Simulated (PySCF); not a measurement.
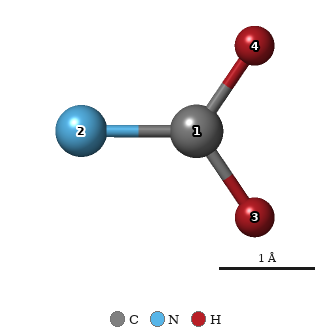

**Figure 1.** The structure (ball-and-stick view, seen on its broad side; atoms are numbered from 1 in the order of the input).

Run report: CH$_{2}$N (charge +1), single-point calculation

CH$_{2}$N, charge +1, computed with CCSD(T)/def2-TZVPP, RHF (PySCF 2.14.0).

The geometry is that of the parent species in another charge or spin state. The geometry comes from this level: GFN2-xTB.

The input (job.py)
```python
from pyscf import gto, scf, cc

mol = gto.M(
    atom='start.xyz',
    charge=1,
    max_memory=1860,
    verbose=3,
    spin=0,
    basis='def2-tzvpp',
)

mf = scf.RHF(mol)
mf.conv_tol = 1e-10
mf.kernel()
if not mf.converged:
    mf = mf.newton().run(mf.mo_coeff, mf.mo_occ)

mycc = cc.CCSD(mf, frozen=2)
mycc.kernel()
e_t = mycc.ccsd_t()
etot = mycc.e_tot + e_t
print('E(%s) = %.9f' % ('CCSD(T)', etot))
```

File start.xyz
```
4

C      0.002710     0.001910    -0.000060
N      0.728320     0.589110     0.775720
H     -0.865040     0.458820    -0.492030
H      0.134020    -1.049840    -0.283630
```

Machine: 1 thread of Arm Neoverse V1, 24 GiB of memory available, shared host.

Run as:
```bash
OMP_NUM_THREADS=1 python job.py
```

What the program printed
```
converged SCF energy = -93.0902704336301
E(CCSD) = -93.42417474562428  E_corr = -0.3339043119942045
CCSD(T) correction = -0.0160599712466474
E(CCSD(T)) = -93.440234717
```

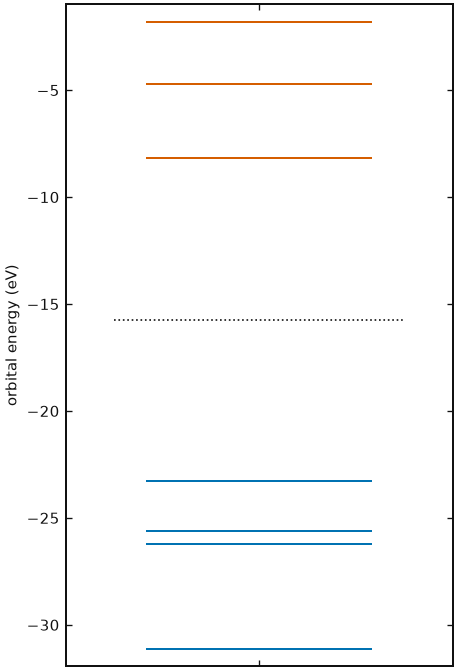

**Figure 2.** Orbital energies near the frontier (SCF reference); the dotted line parts filled from empty levels, and levels within 0.02 eV of each other stand side by side. Highest filled −23.28 eV, lowest empty −8.18 eV, 15.10 eV apart.

Results in brief

```tsv
quantity	value
outcome	converged
total energy	−93.440235 hartree
SCF energy	−93.090270 hartree
correlation energy	−0.349964 hartree
(T) correction	−0.016060 hartree
basis functions	90
T1 diagnostic	0.039
HOMO of the SCF reference	−23.28 eV
LUMO of the SCF reference	−8.18 eV
wall time	14 s
peak memory	0.43 GiB
```

Notes

Further notes kept with the run: dipole of an ion depends on the origin; large T1 diagnostic.
